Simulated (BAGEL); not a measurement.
# RI-MP2/cc-pVDZ (density fitting with qzvpp-jkfit) run of CH3FGeS (SMILES F[CH]1[S][GeH2]1)

Aim: the energy change on altering one bond length of CH3FGeS at RI-MP2/cc-pVDZ (density fitting with qzvpp-jkfit), from 2 runs. 

The results are computed with BAGEL 1.2.2.

8 further runs of the same task are left out: 7 that didn't finish, 1 set aside as unsound or not needed.

## 1. The molecule

CH3FGeS has 7 atoms, charge 0, and is taken as a singlet. As SMILES, `F[CH]1[S][GeH2]1`. Geometry: relaxed at PBE0-D4/def2-TZVP.

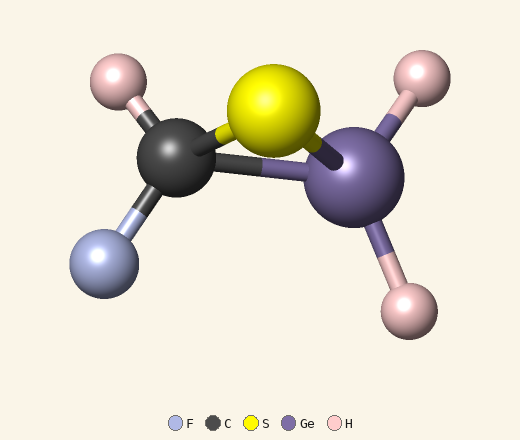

Viewed from a chosen angle; fluorine light blue, carbon dark grey, sulfur yellow, germanium purple, hydrogen pink.

## 2. The energy at RI-MP2/cc-pVDZ (density fitting with qzvpp-jkfit)

Input file input.json:

```json
{ "bagel": [

{
  "title": "molecule",
  "basis": "cc-pvdz.json",
  "df_basis": "qzvpp-jkfit",
  "angstrom": true,
  "geometry": [
    { "atom": "F", "xyz": [      -0.249100,      -0.099400,      -1.988100 ] },
    { "atom": "C", "xyz": [      -0.596800,      -0.308400,      -0.686300 ] },
    { "atom": "S", "xyz": [       0.265900,      -1.680400,       0.141800 ] },
    { "atom": "Ge", "xyz": [       0.527900,       0.431200,       0.715500 ] },
    { "atom": "H", "xyz": [      -1.678800,      -0.337800,      -0.591600 ] },
    { "atom": "H", "xyz": [      -0.054800,       0.853200,       2.062900 ] },
    { "atom": "H", "xyz": [       1.846800,       1.073600,       0.300000 ] }
  ]
},

{
  "title": "hf"
},

{
  "title": "mp2",
  "ncore": 16
}

]}
```

The basis set cc-pVDZ is read from a file made from the Basis Set Exchange's data (not shown).

Command:

```console
$ BAGEL_NUM_THREADS=1 BAGEL input.json > input.out
```

The log of the run:

```text
* using 1 threads per process

  ===============================================================
  ===============================================================

  *** Geometry ***

  { "atom" : "F", "xyz" : [     -0.470731,     -0.187839,     -3.756965 ] },
  { "atom" : "C", "xyz" : [     -1.127789,     -0.582792,     -1.296919 ] },
  { "atom" : "S", "xyz" : [      0.502478,     -3.175496,      0.267963 ] },
  { "atom" : "Ge", "xyz" : [      0.997586,      0.814850,      1.352099 ] },
  { "atom" : "H", "xyz" : [     -3.172472,     -0.638349,     -1.117962 ] },
  { "atom" : "H", "xyz" : [     -0.103557,      1.612314,      3.898316 ] },
  { "atom" : "H", "xyz" : [      3.489946,      2.028810,      0.566918 ] },

  Number of auxiliary basis functions:      600

  Since a DF basis is specified, we compute 2- and 3-index integrals:
    o Being stored without compression. Storage requirement is 0.037 GB

  Number of basis functions:       88
  Number of electrons      :       66

    * METHOD: MOLECULE                             0.34

  *** RHF ***

  === Nuclear Repulsion ===
   353.2609166561

      * DIIS with orbital gradients will be used.

  === RHF iteration (cc-pvdz.json) ===
      0      -2611.75416137          0.01042780           0.11
      1      -2611.84569770          0.00635539           0.10
      2      -2611.88013396          0.00114235           0.10
      3      -2611.88193984          0.00036195           0.10
      4      -2611.88205976          0.00011108           0.10
      5      -2611.88208163          0.00004157           0.10
      6      -2611.88208457          0.00001385           0.10
      7      -2611.88208490          0.00000466           0.10
      8      -2611.88208493          0.00000188           0.10
      9      -2611.88208494          0.00000095           0.10
     10      -2611.88208494          0.00000028           0.10
     11      -2611.88208494          0.00000012           0.10
     12      -2611.88208494          0.00000005           0.10
     13      -2611.88208494          0.00000002           0.10
     14      -2611.88208494          0.00000001           0.10
    * SCF iteration converged.

    * Permanent dipole moment:
           (    0.137950,    -0.892593,    -0.833075) a.u.

    * METHOD: HF                                   1.81

  *** RHF ***

  === Nuclear Repulsion ===
   353.2609166561

      * DIIS with orbital gradients will be used.

  === RHF iteration (cc-pvdz.json) ===
      0      -2611.88208494          0.00000000           0.10
    * SCF iteration converged.

    * Permanent dipole moment:
           (    0.137950,    -0.892593,    -0.833075) a.u.

  === DF-MP2 calculation ===

    * freezing 16 orbitals
    * 3-index integral transformation done
    * assembly done

      MP2 correlation energy:   -0.5669007844      0.05

      MP2 total energy:       -2612.4489857258

    * METHOD: MP2                                  0.27

  ===============================================================
```

It took 2.6 s on 1 thread of Arm Neoverse V2, shared host; peak memory 0.16 GiB.

## 3. The distorted shape at the same level

Input file mp2.json:

```json
{ "bagel": [

{
  "title": "molecule",
  "basis": "cc-pvdz.json",
  "df_basis": "qzvpp-jkfit",
  "angstrom": true,
  "geometry": [
    { "atom": "F", "xyz": [   -0.196940,   -0.068047,   -2.183390 ] },
    { "atom": "C", "xyz": [   -0.596800,   -0.308400,   -0.686300 ] },
    { "atom": "S", "xyz": [    0.265900,   -1.680400,    0.141800 ] },
    { "atom": "Ge", "xyz": [    0.527900,    0.431200,    0.715500 ] },
    { "atom": "H", "xyz": [   -1.678800,   -0.337800,   -0.591600 ] },
    { "atom": "H", "xyz": [   -0.054800,    0.853200,    2.062900 ] },
    { "atom": "H", "xyz": [    1.846800,    1.073600,    0.300000 ] }
  ]
},
{
  "title": "hf"
},
{
  "title": "mp2",
  "ncore": 16
}

]}
```

The basis set cc-pVDZ is read from a file made from the Basis Set Exchange's data (not shown).

Command:

```console
$ BAGEL_NUM_THREADS=1 BAGEL mp2.json > mp2.out
```

The log of the run:

```text
* using 1 threads per process

  ===============================================================
  ===============================================================

  *** Geometry ***

  { "atom" : "F", "xyz" : [     -0.372163,     -0.128590,     -4.126009 ] },
  { "atom" : "C", "xyz" : [     -1.127789,     -0.582792,     -1.296919 ] },
  { "atom" : "S", "xyz" : [      0.502478,     -3.175496,      0.267963 ] },
  { "atom" : "Ge", "xyz" : [      0.997586,      0.814850,      1.352099 ] },
  { "atom" : "H", "xyz" : [     -3.172472,     -0.638349,     -1.117962 ] },
  { "atom" : "H", "xyz" : [     -0.103557,      1.612314,      3.898316 ] },
  { "atom" : "H", "xyz" : [      3.489946,      2.028810,      0.566918 ] },

  Number of auxiliary basis functions:      600

  Since a DF basis is specified, we compute 2- and 3-index integrals:
    o Being stored without compression. Storage requirement is 0.037 GB

  Number of basis functions:       88
  Number of electrons      :       66

    * METHOD: MOLECULE                             0.35

  *** RHF ***

  === Nuclear Repulsion ===
   345.6897713876

      * DIIS with orbital gradients will be used.

  === RHF iteration (cc-pvdz.json) ===
      0      -2611.68806987          0.01184071           0.11
      1      -2611.79164919          0.00850830           0.11
      2      -2611.85613868          0.00140685           0.11
      3      -2611.85912344          0.00062820           0.11
      4      -2611.85948813          0.00017326           0.11
      5      -2611.85956009          0.00006625           0.12
      6      -2611.85956782          0.00002552           0.11
      7      -2611.85956900          0.00000654           0.11
      8      -2611.85956908          0.00000306           0.11
      9      -2611.85956910          0.00000165           0.11
     10      -2611.85956910          0.00000051           0.11
     11      -2611.85956910          0.00000022           0.10
     12      -2611.85956910          0.00000009           0.10
     13      -2611.85956910          0.00000003           0.10
     14      -2611.85956910          0.00000001           0.10
     15      -2611.85956910          0.00000001           0.10
    * SCF iteration converged.

    * Permanent dipole moment:
           (    0.118445,    -0.804964,    -1.324803) a.u.

    * METHOD: HF                                   1.98

  *** RHF ***

  === Nuclear Repulsion ===
   345.6897713876

      * DIIS with orbital gradients will be used.

  === RHF iteration (cc-pvdz.json) ===
      0      -2611.85956910          0.00000001           0.11
    * SCF iteration converged.

    * Permanent dipole moment:
           (    0.118445,    -0.804964,    -1.324803) a.u.

  === DF-MP2 calculation ===

    * freezing 16 orbitals
    * 3-index integral transformation done
    * assembly done

      MP2 correlation energy:   -0.5738904791      0.06

      MP2 total energy:       -2612.4334595811

    * METHOD: MP2                                  0.29

  ===============================================================
```

It took 2.8 s on 1 thread of Arm Neoverse V2, shared host; peak memory 0.16 GiB.

## 4. Summary of results

Level: RI-MP2/cc-pVDZ (density fitting with qzvpp-jkfit), 16 core orbitals frozen.

| quantity | value |
| --- | --- |
| first shape: total energy | -2612.44899 Eh |
| first shape: correlation energy (16 core orbitals frozen) | -566.9 mEh |
| distorted shape: total energy | -2612.43346 Eh |
| distorted shape: correlation energy (16 core orbitals frozen) | -573.9 mEh |
| energy change with the F1–C2 bond stretched from 1.364 to 1.568 Å | 0.422 eV |

In words: With the F1–C2 bond stretched from 1.364 to 1.568 Å the energy rises by 0.42 eV (40.8 kJ/mol). The first shape isn't relaxed at this level, so the change isn't measured from a minimum.
